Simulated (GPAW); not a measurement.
**Zn K-edge XANES of MnZn (Pm-3m)**

What does one-electron theory with a core hole give for the Zn K edge of MnZn (Pm-3m)?

Calculated with GPAW 26.7.0; X-ray absorption from dipole matrix elements to empty bands, plane-wave PAW LDA.

**1. The structure**

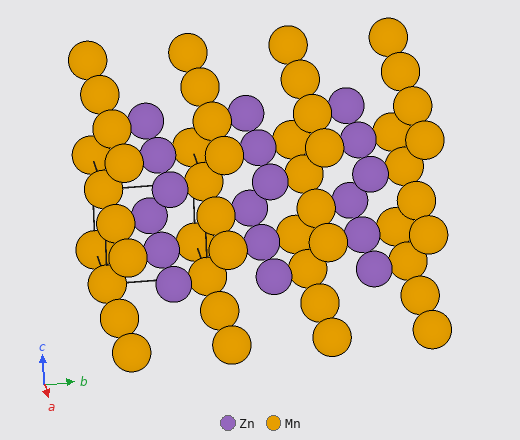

The cell as given, slightly off an axis (zinc purple, manganese orange). 3×3×2 cells are drawn. Some periodic images of atoms are drawn too.

Structure file:

```xyz
2
Lattice="3.0700 0.0000 0.0000 0.0000 3.0700 0.0000 0.0000 0.0000 3.0700" Properties=species:S:1:pos:R:3 pbc="T T T"
Zn    1.5350    1.5350    1.5350
Mn    0.0000    0.0000    0.0000
```

**2. The field without a hole**

The ground state comes first: it tells whether the system has a gap, which decides how the excited electron is treated.

Input file scf.py:

```python
import numpy as np
from ase import Atoms
from ase.parallel import parprint, paropen
from gpaw import GPAW, PW, FermiDirac, Mixer, MixerDif, setup_paths
from gpaw.test import gen
setup_paths.insert(0, '.')
gen('Zn', name='nch1s', xcname='LDA', corehole=(1, 0, 0), write_xml=True)
from gpaw.mpi import world
world.barrier()

atoms = Atoms('ZnMn',
    cell=[[3.07, 0, 0],
     [0, 3.07, 0],
     [0, 0, 3.07]],
    scaled_positions=[[0.5, 0.5, 0.5],
     [0, 0, 0]],
    magmoms=[0.0, 4.0],
    pbc=True)
atoms.calc = calc = GPAW(legacy_gpaw=True, mode=PW(430), xc='LDA', setups={0: 'nch1s'},
    kpts={'size': (8, 8, 8), 'gamma': True}, occupations=FermiDirac(0.05),
    charge=0, mixer=MixerDif(0.05, 8, 50), maxiter=150,
    convergence={'density': 0.0001}, txt='scf.txt')
energy = atoms.get_potential_energy() + calc.get_reference_energy()
ef = calc.get_fermi_level()
out = dict(energy=energy, fermi=ef, forces=atoms.get_forces().tolist(), magmoms=atoms.get_magnetic_moments().tolist())
parprint(f'all-electron energy {energy:.4f} eV, Fermi level {ef:.4f} eV')
ev = np.array([[calc.get_eigenvalues(k, s) for k in range(len(calc.get_ibz_k_points()))] for s in range(calc.get_number_of_spins())])
out['homo'], out['lumo'], out['counts'] = ev[ev < ef].max(), ev[ev > ef].min(), sorted(set((ev < ef).sum((0, 2)).tolist()))
out['filled'] = (ev[:, 0] < ef).sum(1).tolist()
import json
with paropen('out.json', 'w') as f:
    json.dump(out, f)
```

Command:

```bash
OMP_NUM_THREADS=1 mpirun -n 4 gpaw python scf.py
```

Numbers of over 12 decimals in the logs are rounded to 6 here.

Log:

```text
Input parameters:
  convergence: {density: 0.0001}
  kpts: {gamma: True,
         size: (8, 8, 8)}
  maxiter: 150
  mixer: {backend: pulay,
          beta: 0.05,
          method: difference,
          nmaxold: 8,
          weight: 50}
  mode: {ecut: 430.0,
         name: pw}
  occupations: {fixmagmom: False,
                name: fermi-dirac,
                width: 0.05}
  setups: {0: nch1s}

Initialize ...

[... PAW data sets ...]

Reference energy: -80243.373678  # eV

Spin-polarized calculation.
Initial magnetic moment: 4.000000

[... convergence settings ...]
Symmetries present (total): 48
  [... symmetry matrices ...]

512 k-points: 8 x 8 x 8 Monkhorst-Pack grid + [1/16,1/16,1/16]
35 k-points in the irreducible part of the Brillouin zone
       k-points in crystal coordinates                weights
   0:     0.00000000    0.00000000    0.00000000          1/512
   1:     0.12500000    0.00000000    0.00000000          6/512
   2:     0.12500000    0.12500000    0.00000000         12/512
   3:     0.12500000    0.12500000    0.12500000          8/512
   4:     0.25000000    0.00000000    0.00000000          6/512
   5:     0.25000000    0.12500000    0.00000000         24/512
   6:     0.25000000    0.12500000    0.12500000         24/512
   7:     0.25000000    0.25000000    0.00000000         12/512
   8:     0.25000000    0.25000000    0.12500000         24/512
   9:     0.25000000    0.25000000    0.25000000          8/512
          ...
  34:     0.50000000    0.50000000    0.50000000          1/512

Wave functions: Plane wave expansion
  Cutoff energy: 430.000 eV
  Number of coefficients (min, max): 572, 624
  Pulay-stress correction: 0.000000 eV/Ang^3 (de/decut=0.000000)
  Using FFTW library
  Wavefunction extrapolation:
    Improved wavefunction reuse through dual PAW basis

Occupation numbers: Fermi-Dirac:
  width: 0.0500  # eV

Eigensolver
   Davidson(niter=2)

Densities:
  Coarse grid: 15*15*15 grid
  Fine grid: 30*30*30 grid
  Total Charge: 0.000000

Density mixing:
  Method: difference
  Backend: pulay
  Linear mixing parameter: 0.05
  old densities: 8
  Width of damping distribution: 1.1
  Damping of long wavelength oscillations: 50

[... Hamiltonian set-up ...]
Number of atoms: 2
Number of atomic orbitals: 22
Number of bands in calculation: 22
Number of valence electrons: 27
Bands to converge: occupied

... initialized

Initializing position-dependent things.

Density initialized from atomic densities
Creating initial wave functions:
  22 bands from LCAO basis set

Positions:
   0 Zn     1.535000    1.535000    1.535000    ( 0.0000,  0.0000,  0.0000)
   1 Mn     0.000000    0.000000    0.000000    ( 0.0000,  0.0000,  4.0000)

Unit cell:
           periodic     x           y           z      points  spacing
  1. axis:    yes    3.070000    0.000000    0.000000    15     0.2047
  2. axis:    yes    0.000000    3.070000    0.000000    15     0.2047
  3. axis:    yes    0.000000    0.000000    3.070000    15     0.2047

  Lengths:   3.070000   3.070000   3.070000
  Angles:   90.000000  90.000000  90.000000

Effective grid spacing dv^(1/3) = 0.2047

iter:   1   -12.487386                   +4.0049
iter:   2   -12.430591   -0.89  -1.76    +3.4889
iter:   3   -12.182376   -1.77  -1.74    +3.1298
iter:   4   -12.580342   -1.17  -1.75    +3.1321
iter:   5   -12.273192   -2.10  -1.87    +3.1826
iter:   6   -12.262633   -3.09  -2.31    +2.9247
iter:   7   -12.516653   -2.09  -2.31    +3.0243
iter:   8   -12.085509   -1.60  -1.67    +2.7905
iter:   9   -12.072198   -2.45  -2.52    +3.3534
iter:  10   -12.120710   -3.18  -2.73    +3.0601
iter:  11   -12.125072   -3.36  -2.98    +3.0459
iter:  12   -12.127556c  -4.08  -2.67    +3.0460
iter:  13   -12.135088c  -4.23  -2.58    +3.0485
iter:  14   -12.133406c  -4.92  -2.36    +3.0467
iter:  15   -12.127457c  -4.80  -2.35    +3.0405
iter:  16   -12.127473c  -6.20  -2.46    +3.0408
iter:  17   -12.131695c  -5.46  -2.46    +3.0413
iter:  18   -12.120040c  -3.81  -2.33    +3.0408
[...]
iter:  20   -12.120050c  -5.87  -4.13c   +3.0490
[...]
iter:  24   -12.120254c  -7.17  -4.14c   +3.0831
iter:  25   -12.120255c  -6.66  -3.96    +3.0812
iter:  26   -12.120260c  -6.22  -4.31c   +3.0750
iter:  27   -12.120260c  -6.24  -3.99    +3.0796
iter:  28   -12.120255c  -7.24  -3.99    +3.0818
iter:  29   -12.120254c  -7.94c -4.10c   +3.0813

Converged after 29 iterations.

Dipole moment: (0.000000, 0.000000, 0.000000) |e|*Ang

Total magnetic moment: (0.000000, 0.000000, 3.081337)
Local magnetic moments:
   0 Zn ( 0.000000,  0.000000, -0.072424)
   1 Mn ( 0.000000,  0.000000,  2.993873)

Energy contributions relative to reference atoms: (reference = -80243.373678)

Kinetic:         -5.278120
Potential:       +6.955483
External:        +0.000000
XC:             -13.935983
Entropy (-ST):   -0.010604
Local:           +0.143668
SIC:             +0.000000
--------------------------
Free energy:    -12.125556
Extrapolated:   -12.120254

Spin contamination: 0.117873 electrons
Showing only first 2 kpts
                      Up                     Down
 Kpt  Band  Eigenvalues  Occupancy  Eigenvalues  Occupancy
  0    11      4.28520    1.00000      6.42122    0.99715
  0    12      5.60462    1.00000      8.43590    0.00000
  0    13      5.60462    1.00000      8.43590    0.00000
  0    14      5.60462    1.00000      8.43590    0.00000

  1    11      4.30792    1.00000      6.43192    0.99648
  1    12      5.46227    1.00000      8.20928    0.00000
  1    13      5.46227    1.00000      8.20928    0.00000
  1    14      5.59583    1.00000      8.43134    0.00000

Fermi level: 6.71417

No gap
No difference between direct/indirect transitions

Forces in eV/Ang:
  0 Zn    0.00000   -0.00000    0.00000
  1 Mn    0.00000    0.00000    0.00000
Scalar-relativistic atomic LDA calculation for Zn (Zinc, Z=30)
Core hole in 1s state (1s occupation: 2.0)
600 radial gridpoints.
|------------------------------------------------|
|------------------------------------------------|
[... the atom generator's iteration count ...]

Energy contributions:
-------------------------
Kinetic:    +1820.136505
XC:           -68.759408
Potential:  -3544.299429
-------------------------
Total:      -1792.922333

state      eigenvalue         ekin         rmax
-----------------------------------------------
1s^2.0 :  -349.206168   449.580746        0.033
2s^2.0 :   -42.473795    85.129008        0.190
2p^6.0 :   -36.877768    83.147768        0.152
3s^2.0 :    -4.724967    18.930386        0.589
3p^6.0 :    -3.060180    16.736648        0.592
3d^10.0:    -0.383140    11.061255        0.564
4s^2.0 :    -0.228494     1.468588        2.078
4p^0.0 :    -0.045217     0.573191        3.031
-----------------------------------------------
(units: Bohr and Hartree)

Generating PAW setup
Kinetic energy of the core from tauc = 1724.019189
Cutoffs:
rc(s)=2.430
rc(p)=2.400
rc(d)=2.230
rc(vbar)=2.260
rc(comp)=2.200
rc(nct)=2.430

Kinetic energy of the core states: 1706.586777
Charge: 0.0
Core electrons: 18.0
Valence electrons: 12.0
Pseudo-core charge: 0.107007
Shape function alpha=2.066
Pseudo-electron charge 3.914685
state    eigenvalue         norm
--------------------------------
4s(2) :    -0.228494     1.130383
*s    :     0.771506
4p(0) :    -0.045217     1.008310
*p    :     0.954783
3d(10):    -0.383140     0.154691
*d    :     0.616860
--------------------------------

Diagonalizing with gridspacing h=0.050

state   all-electron     PAW
-------------------------------
4s:      -0.228494    -0.228671
4p:      -0.045217    -0.045275
3d:      -0.383140    -0.383726
*f:                    0.072913
-------------------------------
all-electron energy -80255.4939 eV, Fermi level 6.7142 eV
```

It took 10 s on 4 MPI ranks of Arm Neoverse V2, shared host; peak memory 0.19 GiB.

The mesh shows no gap, so the system is treated as a metal and the core electron is put at the Fermi level (neutral cell).

Site moments (μB): -0.07, 2.99.

**3. Spectrum without a core hole, Zn atom 1**

This cheap baseline ignores the attraction of the hole: it shows the absorber's empty states as they are in the ground state. The data set with a hole of occupation 0 only carries the core orbital.

The absorber has 8 Mn at 2.66 Å and 6 Zn at 3.07 Å (cube and octahedron, as in bcc, site symmetry m-3m).

Input file xas.py:

```python
import numpy as np
from ase import Atoms
from ase.parallel import parprint, paropen
from gpaw import GPAW, PW, FermiDirac, Mixer, MixerDif, setup_paths
from gpaw.test import gen
setup_paths.insert(0, '.')
gen('Zn', name='nch1s', xcname='LDA', corehole=(1, 0, 0), write_xml=True)
from gpaw.mpi import world
world.barrier()

atoms = Atoms('ZnMn',
    cell=[[3.07, 0, 0],
     [0, 3.07, 0],
     [0, 0, 3.07]],
    scaled_positions=[[0.5, 0.5, 0.5],
     [0, 0, 0]],
    magmoms=[0.0, 4.0],
    pbc=True)
atoms.calc = calc = GPAW(legacy_gpaw=True, mode=PW(430), xc='LDA', setups={0: 'nch1s'},
    kpts={'size': (11, 11, 11), 'gamma': True}, occupations=FermiDirac(0.1),
    charge=0, mixer=MixerDif(0.05, 8, 50), maxiter=150,
    convergence={'density': 0.0001}, txt='scf.txt')
energy = atoms.get_potential_energy() + calc.get_reference_energy()
ef = calc.get_fermi_level()
out = dict(energy=energy, fermi=ef, forces=atoms.get_forces().tolist(), magmoms=atoms.get_magnetic_moments().tolist())
parprint(f'all-electron energy {energy:.4f} eV, Fermi level {ef:.4f} eV')
ev = np.array([[calc.get_eigenvalues(k, s) for k in range(len(calc.get_ibz_k_points()))] for s in range(calc.get_number_of_spins())])
out['homo'], out['lumo'], out['counts'] = ev[ev < ef].max(), ev[ev > ef].min(), sorted(set((ev < ef).sum((0, 2)).tolist()))
out['filled'] = (ev[:, 0] < ef).sum(1).tolist()

from ase.units import Ha
from gpaw.xas import dipole_matrix_elements
nb = int(calc.get_number_of_electrons() / 2) + 26
top = nb
nscf = calc.fixed_density(kpts={'size': (6, 6, 6), 'gamma': True},
    convergence={'eigenstates': 1.0}, txt='nscf.txt')
nscf.diagonalize_full_hamiltonian(nbands=nb)
cell = atoms.cell.array
ops = [cell.T @ U.T @ np.linalg.inv(cell.T) for U in nscf.wfs.kd.symmetry.op_scc]
E = np.arange(-25, 34, 0.1)
fwhm = np.interp(E, [4, 25], [1.67, 3.5])
Y, X, zero, highest = 0, 0, 1e9, 1e9
for spin in range(nscf.get_number_of_spins()):
    wfs = nscf.wfs
    A = dipole_matrix_elements(wfs.setups[0])
    eps = np.zeros((wfs.kd.nibzkpts, nb))
    d = np.zeros((3, A.shape[1], wfs.kd.nibzkpts, nb), complex)
    for kpt in wfs.kpt_u:
        if kpt.s == spin and 0 in kpt.P_ani:
            eps[kpt.k] = kpt.eps_n * Ha
            d[:, :, kpt.k] = (kpt.weight * wfs.nspins / 2) ** 0.5 * np.inner(A, kpt.P_ani[0])
    world.sum(eps)
    world.sum(d)
    T = np.einsum('amkn,bmkn->abkn', d, d.conj()).real
    T = sum(np.einsum('ai,ijkn,bj->abkn', R, T, R) for R in ops) / len(ops)
    empty = eps > ef
    zero, highest = min(zero, eps[empty].min()), min(highest, eps[:, top - 1].min())
    lines = [(eps, T, empty)] if spin == 0 else lines + [(eps, T, empty)]
for eps, T, empty in lines:
    f = np.einsum('aakn->akn', T).reshape(3, -1)
    x = eps.ravel() - zero
    w = np.interp(x, E, fwhm) / 2.35482
    g = np.exp(-0.5 * ((E[:, None] - x) / w) ** 2) / (w * (2 * np.pi) ** 0.5)
    Y = Y + (f * empty.ravel()) @ g.T
    X = X + (f * ~empty.ravel()) @ g.T
out.update(E=E.round(2).tolist(), xas=Y.tolist(), xes=X.tolist(), zero=zero, valid=highest - zero, nk=len(eps), nb=nb)
for i in range(0, len(E), 10):
    parprint(f'{E[i]:7.2f}', *(f'{v:10.3e}' for v in Y[:, i]))
import json
with paropen('out.json', 'w') as f:
    json.dump(out, f)
```

Command:

```bash
OMP_NUM_THREADS=1 mpirun -n 4 gpaw python xas.py
```

Log:

```text
Input parameters:
  convergence: {density: 0.0001}
  kpts: {gamma: True,
         size: (11, 11, 11)}
  maxiter: 150
  mixer: {backend: pulay,
          beta: 0.05,
          method: difference,
          nmaxold: 8,
          weight: 50}
  mode: {ecut: 430.0,
         name: pw}
  occupations: {fixmagmom: False,
                name: fermi-dirac,
                width: 0.1}
  setups: {0: nch1s}

Initialize ...

[...]
4s:      -0.228494    -0.228671
4p:      -0.045217    -0.045275
3d:      -0.383140    -0.383726
*f:                    0.072913
-------------------------------
all-electron energy -80255.4877 eV, Fermi level 6.7618 eV
 -25.00 3.293e-254 3.293e-254 3.293e-254
 -24.00 2.040e-244 2.040e-244 2.040e-244
 -23.00 8.134e-235 8.134e-235 8.134e-235
 -22.00 5.442e-218 5.442e-218 5.442e-218
[...]
32.00  3.476e-07  3.476e-07  3.476e-07
  33.00  3.099e-07  3.099e-07  3.099e-07
[key lines of the parts left out:]
Converged after 27 iterations.
Dipole moment: (0.000000, 0.000000, -0.000000) |e|*Ang
Free energy:    -12.137974
Fermi level: 6.76181
```

Elapsed: 18 s, on 4 MPI ranks; peak memory 0.25 GiB.

The Zn K spectrum, Zn atom 1, no core hole (energy from the lowest empty level; intensity scaled to a mean of 1 over the first 20 eV):

```
E (eV)  intensity
  -2.0       0.00
  -0.5       0.13
   1.0       0.45
   2.5       0.36
   4.0       0.61
   5.5       0.83
   7.0       1.27
   8.5       1.44
  10.0       1.25
  11.5       1.37
  13.0       1.04
  14.5       1.08
  16.0       1.62
  17.5       1.04
  19.0       0.74
  20.5       0.96
  22.0       1.05
  23.5       1.06
  25.0       0.99
  26.5       0.94
  28.0       1.14
  29.5       1.40
  31.0       1.34
```

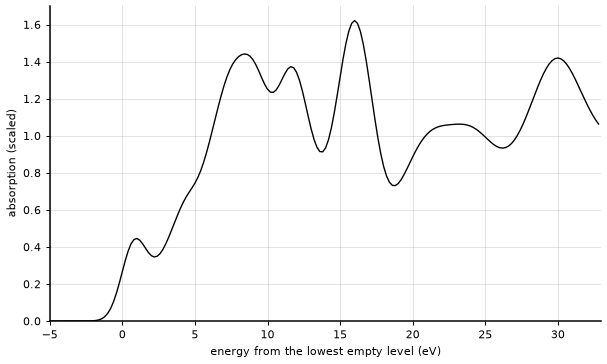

The Zn K edge, Zn atom 1, no core hole: main maxima at 8.4, 11.6 and 16.0 eV.

Main maxima below 30 eV (height): 1.0 eV (0.45), 8.4 eV (1.44), 11.6 eV (1.37), 16.0 eV (1.62) and 23.2 eV (1.06). A K edge sees empty p states on the absorber.

The same matrix elements for filled bands give the Zn K emission of Zn atom 1 (ground-state approximation; energy from the lowest empty level, largest value 1):

```
E (eV)  emission
 -24.0      0.00
 -22.5      0.00
 -21.0      0.00
 -19.5      0.00
 -18.0      0.00
 -16.5      0.00
 -15.0      0.00
 -13.5      0.00
 -12.0      0.00
 -10.5      0.00
  -9.0      0.01
  -7.5      0.10
  -6.0      0.15
  -4.5      0.32
  -3.0      0.76
  -1.5      0.98
   0.0      0.35
   1.5      0.01
   3.0      0.00
```

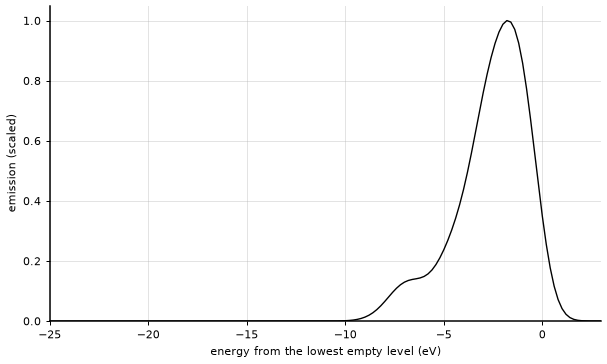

X-ray emission from the filled bands.

Emission maxima: -1.8 eV (1.00).

**4. Supercell without a hole, the energy reference**

The photon energy needs a difference of total energies, so the cell and mesh of the coming hole run are first run without a hole.

Edit scf.py of step 2 so:

```diff
@@ -10,12 +10,28 @@
 
-atoms = Atoms('ZnMn',
-    cell=[[3.07, 0, 0],
-     [0, 3.07, 0],
-     [0, 0, 3.07]],
-    scaled_positions=[[0.5, 0.5, 0.5],
-     [0, 0, 0]],
-    magmoms=[0.0, 4.0],
+atoms = Atoms('Zn9Mn9',
+    cell=[[3.07, 0, 6.14],
+     [-6.14, 3.07, 0],
+     [0, -6.14, 3.07]],
+    scaled_positions=[[0.38888889, 0.94444444, 0.72222222],
+     [0.83333333, 0.16666667, 0.83333333],
+     [0.72222222, 0.61111111, 0.05555556],
+     [0.61111111, 0.05555556, 0.27777778],
+     [0.27777778, 0.38888889, 0.94444444],
+     [0.5, 0.5, 0.5],
+     [0.16666667, 0.83333333, 0.16666667],
+     [0.05555556, 0.27777778, 0.38888889],
+     [0.94444444, 0.72222222, 0.61111111],
+     [0, 0, 0],
+     [0.44444444, 0.22222222, 0.11111111],
+     [0.33333333, 0.66666667, 0.33333333],
+     [0.22222222, 0.11111111, 0.55555556],
+     [0.88888889, 0.44444444, 0.22222222],
+     [0.11111111, 0.55555556, 0.77777778],
+     [0.77777778, 0.88888889, 0.44444444],
+     [0.66666667, 0.33333333, 0.66666667],
+     [0.55555556, 0.77777778, 0.88888889]],
+    magmoms=[0.0, 0.0, 0.0, 0.0, 0.0, 0.0, 0.0, 0.0, 0.0, 4.0, 4.0, 4.0, 4.0, 4.0, 4.0, 4.0, 4.0, 4.0],
     pbc=True)
 atoms.calc = calc = GPAW(legacy_gpaw=True, mode=PW(430), xc='LDA', setups={0: 'nch1s'},
-    kpts={'size': (8, 8, 8), 'gamma': True}, occupations=FermiDirac(0.05),
+    kpts={'size': (3, 3, 3), 'gamma': True}, occupations=FermiDirac(0.1),
     charge=0, mixer=MixerDif(0.05, 8, 50), maxiter=150,
```

Command:

```bash
OMP_NUM_THREADS=1 mpirun -n 4 gpaw python scf.py
```

Log:

```text
Input parameters:
  convergence: {density: 0.0001}
  kpts: {gamma: True,
         size: (3, 3, 3)}
  maxiter: 150
  mixer: {backend: pulay,
          beta: 0.05,
          method: difference,
          nmaxold: 8,
          weight: 50}
  mode: {ecut: 430.0,
         name: pw}
  occupations: {fixmagmom: False,
                name: fermi-dirac,
                width: 0.1}
  setups: {0: nch1s}

Initialize ...

[...]
*s    :     0.771506
4p(0) :    -0.045217     1.008310
*p    :     0.954783
3d(10):    -0.383140     0.154691
*d    :     0.616860
--------------------------------

Diagonalizing with gridspacing h=0.050

state   all-electron     PAW
-------------------------------
4s:      -0.228494    -0.228671
4p:      -0.045217    -0.045275
3d:      -0.383140    -0.383726
*f:                    0.072913
-------------------------------
all-electron energy -722299.4678 eV, Fermi level 6.7677 eV
[key lines of the parts left out:]
Converged after 22 iterations.
Dipole moment: (0.000000, 0.000000, -0.000000) |e|*Ang
Free energy:   -109.312834
Fermi level: 6.76770
```

It took 7 min on 4 MPI ranks; peak memory 0.88 GiB.

Reference energy: -722299.468 eV with the cores included.

[end of part 1 of 3]

[Banner, clock and machine lines of the logs are left out without a mark of their own.]

[Logs are printed without paths, hosts, clocks, repeated set-up lines and the standing remarks that a program may print on its own settings, such as how far it seeks lower states.]

[Hosts, paths, dates, database ids (printed as entryN), source tags and the programs' standing remarks are cut or masked in the printed files.]

[Lists of maxima count a maximum above −3 eV only where it reaches 4 % of the highest in the window and stands out from its surroundings by 2 % of it (1.5 % where it reaches 55 %); shoulders and weaker maxima are passed over, and of the rest the first, up to two pre-edge ones and the few strongest are named.]
